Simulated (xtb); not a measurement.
# Property calculation, with input and output: CH6FOSSbSi

The run: property calculation of CH6FOSSbSi, SMILES O[SiH2][Sb]([F])[CH2]S. Method and program: GFN1-xTB (xtb 6.7.1 later snapshot).

The geometry was optimised with GFN2-xTB.

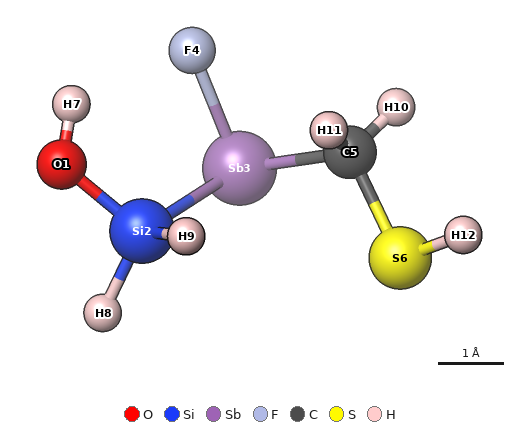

Fig. 1: The input geometry (ball-and-stick view, seen at a tilt; atoms are numbered from 1 in the order of the input). Sticks mark near contacts.

## Input (mol.xyz)
```
12

O     -1.01036    -2.60873     0.59326
Si     0.32015    -1.75350     0.26224
Sb    -0.44926    -0.06566    -1.55301
F     -2.26692    -0.17392    -0.56047
C      0.06730     1.66682    -0.32434
S      1.86106     1.89673    -0.49328
H     -1.86564    -2.17847     0.56668
H      1.25547    -2.73910    -0.26223
H      0.82435    -1.09659     1.47301
H     -0.44118     2.55133    -0.69315
H     -0.18440     1.49084     0.71679
H      1.96644     2.95496     0.30861
```

Run on 1 thread of Arm Neoverse N1, 98 GiB of memory available, shared host.

Launch command:
```bash
xtb mol.xyz --esp --gfn 1 --chrg 0 --uhf 0 > xtb.out
```

## What the program printed
```
* xtb version 6.7.1
   ID    Z sym.   atoms
    1    8 O      1
    2   14 Si     2
    3   51 Sb     3
    4    9 F      4
    5    6 C      5
    6   16 S      6
    7    1 H      7-12

           -------------------------------------------------
          |                Calculation Setup                |
           -------------------------------------------------

          program call               : xtb mol.xyz --esp --gfn 1 --chrg 0 --uhf 0
          coordinate file            : mol.xyz
          omp threads                :                     1

molecular fragmentation (1/2 indicates fragments):
111111111112
# atoms in fragment 1/2:    11     1
 fragment masses (1/2) :      233.96        1.01
CMA distance (Bohr)    :   7.405
constraining FC (au)   :  0.0500

           -------------------------------------------------
          |                 G F N 1 - x T B                 |
           -------------------------------------------------

      * Hamiltonian:
        H0-scaling (s, p, d)           1.850000    2.250000    2.000000
        zeta-weighting                 0.000000
      * Dispersion:
        s8                             2.400000
        a1                             0.630000
        a2                             5.000000
        s9                             0.000000
      * Repulsion:
        kExp                           1.500000
        rExp                           1.000000
      * Coulomb:
        alpha                          2.000000
        third order                    atomic
        anisotropic                    false
      * Halogen bond correction:
        rad-scale                      1.300000
        damping                        0.440000

          ...................................................
          :                      SETUP                      :
          :.................................................:
          :  # basis functions                  54          :
          :  # atomic orbitals                  51          :
          :  # shells                           27          :
          :  # electrons                        38          :
          :  # halogen bonds                     0          :
          :  max. iterations                   250          :
          :  Hamiltonian                  GFN1-xTB          :
          :  restarted?                      false          :
          :  GBSA solvation                  false          :
          :  PC potential                    false          :
          :  electronic temp.          300.0000000     K    :
          :  accuracy                    1.0000000          :
          :  -> integral cutoff          0.2500000E+02      :
          :  -> integral neglect         0.1000000E-07      :
          :  -> SCF convergence          0.1000000E-05 Eh   :
          :  -> wf. convergence          0.2000000E-04 e    :
          :  Broyden damping             0.4000000          :
          :  net charge                          0          :
          :  unpaired electrons                  0          :
          ...................................................

 iter      E             dE          RMSdq      gap      omega  full diag
   1    -23.4528285 -0.234528E+02  0.581E+00    3.29       0.0  T
   2    -23.4650310 -0.122025E-01  0.339E+00    3.39       1.0  T
   3    -23.4561056  0.892541E-02  0.965E-01    3.47       1.0  T
   4    -23.4664411 -0.103355E-01  0.219E-01    3.37       1.0  T
   5    -23.4671148 -0.673650E-03  0.709E-02    3.40       1.0  T
   6    -23.4671476 -0.328392E-04  0.153E-02    3.40       1.9  T
   7    -23.4671495 -0.191145E-05  0.397E-03    3.40       7.3  T
   8    -23.4671496 -0.668972E-07  0.428E-04    3.40      67.4  T
   9    -23.4671496 -0.119051E-08  0.144E-04    3.40     200.7  T
  10    -23.4671496 -0.912337E-10  0.318E-05    3.40     908.1  T

   *** convergence criteria satisfied after 10 iterations ***

         #    Occupation            Energy/Eh            Energy/eV
      -------------------------------------------------------------
         1        2.0000           -0.8751936             -23.8152
       ...           ...                  ...                  ...
        13        2.0000           -0.4884221             -13.2906
        14        2.0000           -0.4850776             -13.1996
        15        2.0000           -0.4810410             -13.0898
        16        2.0000           -0.4619816             -12.5712
        17        2.0000           -0.4340381             -11.8108
        18        2.0000           -0.4028491             -10.9621
        19        2.0000           -0.3949220             -10.7464 (HOMO)
        20                         -0.2699878              -7.3467 (LUMO)
        21                         -0.2278119              -6.1991
        22                         -0.1965448              -5.3483
        23                         -0.1782680              -4.8509
        24                         -0.1720407              -4.6815
       ...                                ...                  ...
        51                          1.5057233              40.9728
      -------------------------------------------------------------
                  HL-Gap            0.1249342 Eh            3.3996 eV
             Fermi-level           -0.3324549 Eh           -9.0466 eV

 SCC (total)                   0 d,  0 h,  0 min,  0.020 sec
 SCC setup                      ...        0 min,  0.000 sec (  0.560%)
 Dispersion                     ...        0 min,  0.000 sec (  0.348%)
 classical contributions        ...        0 min,  0.000 sec (  0.063%)
 integral evaluation            ...        0 min,  0.004 sec ( 21.867%)
 iterations                     ...        0 min,  0.007 sec ( 33.440%)
 molecular gradient             ...        0 min,  0.009 sec ( 42.681%)
 printout                       ...        0 min,  0.000 sec (  0.958%)

         :::::::::::::::::::::::::::::::::::::::::::::::::::::
         ::                     SUMMARY                     ::
         :::::::::::::::::::::::::::::::::::::::::::::::::::::
         :: total energy             -23.356217891583 Eh    ::
         :: gradient norm              0.029797426336 Eh/a0 ::
         :: HOMO-LUMO gap              3.399631871801 eV    ::
         ::.................................................::
         :: SCC energy               -23.467149585026 Eh    ::
         :: -> electrostatic           0.084119963364 Eh    ::
         :: repulsion energy           0.116547750186 Eh    ::
         :: dispersion energy         -0.005616056743 Eh    ::
         :: halogen bond corr.         0.000000000000 Eh    ::
         :: add. restraining           0.000000000000 Eh    ::
         :: total charge              -0.000000000000 e     ::
         :::::::::::::::::::::::::::::::::::::::::::::::::::::

           -------------------------------------------------
          |                Property Printout                |
           -------------------------------------------------

    * Orbital Energies and Occupations

         #    Occupation            Energy/Eh            Energy/eV
      -------------------------------------------------------------
         1        2.0000           -0.8751936             -23.8152
       ...           ...                  ...                  ...
         7        2.0000           -0.5889246             -16.0255
         8        2.0000           -0.5576571             -15.1746
         9        2.0000           -0.5381899             -14.6449
        10        2.0000           -0.5349177             -14.5559
        11        2.0000           -0.5270235             -14.3410
        12        2.0000           -0.4928456             -13.4110
        13        2.0000           -0.4884221             -13.2906
        14        2.0000           -0.4850776             -13.1996
        15        2.0000           -0.4810410             -13.0898
        16        2.0000           -0.4619816             -12.5712
        17        2.0000           -0.4340381             -11.8108
        18        2.0000           -0.4028491             -10.9621
        19        2.0000           -0.3949220             -10.7464 (HOMO)
        20                         -0.2699878              -7.3467 (LUMO)
        21                         -0.2278119              -6.1991
        22                         -0.1965448              -5.3483
        23                         -0.1782680              -4.8509
        24                         -0.1720407              -4.6815
        25                         -0.1436455              -3.9088
        26                         -0.1369232              -3.7259
        27                         -0.1128458              -3.0707
        28                         -0.0905078              -2.4628
        29                         -0.0734140              -1.9977
        30                         -0.0653257              -1.7776
       ...                                ...                  ...
        51                          1.5057233              40.9728
      -------------------------------------------------------------
                  HL-Gap            0.1249342 Eh            3.3996 eV
             Fermi-level           -0.3324549 Eh           -9.0466 eV

  Mulliken/CM5 charges         n(s)   n(p)   n(d)
     1     -0.49602 -0.67557   1.656  4.840  0.000
     2      0.34159  0.12439   1.226  1.708  0.725
     3      0.35079  0.40998   1.959  2.488  0.203
     4     -0.40094 -0.42438   1.862  5.538  0.000
     5     -0.06967 -0.16277   1.070  3.000  0.000
     6     -0.18625 -0.27606   1.926  4.260  0.000
     7      0.39117  0.57418   0.609  0.000  0.000
     8     -0.06532  0.02515   1.065  0.000  0.000
     9     -0.06022  0.02735   1.060  0.000  0.000
    10      0.02854  0.08523   0.971  0.000  0.000
    11      0.03784  0.09538   0.962  0.000  0.000
    12      0.12848  0.19710   0.872  0.000  0.000

Wiberg/Mayer (AO) data.
largest (>0.10) Wiberg bond orders for each atom

 ---------------------------------------------------------------------------
     #   Z sym  total        # sym  WBO       # sym  WBO       # sym  WBO
 ---------------------------------------------------------------------------
     1   8      2.284 --     2      1.471     7      0.805
     2  14      4.370 --     1      1.471     3      0.930     8      0.925
                             9      0.913
     3  51      2.986 --     4      0.945     5      0.936     2      0.930
     4   9      1.025 --     3      0.945
     5   6      3.967 --     6      1.001    10      0.988    11      0.982
                             3      0.936
     6  16      2.085 --     5      1.001    12      0.964
     7   1      0.860 --     1      0.805
     8   1      0.992 --     2      0.925
     9   1      0.993 --     2      0.913
    10   1      1.014 --     5      0.988
    11   1      1.008 --     5      0.982
    12   1      0.991 --     6      0.964
 ---------------------------------------------------------------------------

Topologies differ in total number of bonds
Writing topology from bond orders to xtbtopo.mol

 dipole moment from electron density (au)
     X       Y       Z
   0.6159   0.7775  -0.5459  total (Debye):    2.878

 ESP plotting routine
 writing <xtb_esp.dat> and <xtb_esp_profile.dat>
 generated          382  surface points
 computing CAO density maxtrix ...
 computing primitive pair data ...
 number of prim pairs       20428
         382  points read.
 computing ESP ...
maximum/minimum/av ESP value :    0.075491   -0.061375    0.018724

           -------------------------------------------------
          | TOTAL ENERGY              -23.356217891583 Eh   |
          | GRADIENT NORM               0.029797426336 Eh/α |
          | HOMO-LUMO GAP               3.399631871801 eV   |
           -------------------------------------------------

------------------------------------------------------------------------
------------------------------------------------------------------------
 total:
 *  cpu-time:     0 d,  0 h,  0 min,  3.438 sec
 * ratio c/w:     0.998 speedup
 SCF:
 *  cpu-time:     0 d,  0 h,  0 min,  0.020 sec
 * ratio c/w:     0.990 speedup
```

## Standard error
```
normal termination of xtb
```

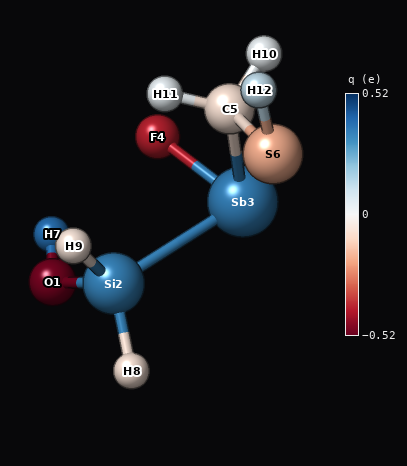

Fig. 2: Mulliken charges, as the colour of each atom (ball-and-stick view, seen at a tilt; atoms are numbered from 1 in the order of the input). By element: O −0.50, Si +0.34, Sb +0.35, F −0.40, C −0.07, S −0.19 and H −0.07 to +0.39 e.

## Summary

```csv
quantity,value
outcome,converged
electrons treated,38
total energy,−23.356218 hartree
dispersion energy,−0.005616 hartree
basis functions,54
HOMO,−10.75 eV
LUMO,−7.35 eV
dipole moment,2.88 D
wall time,3.5 s
peak memory,0.072 GiB
```
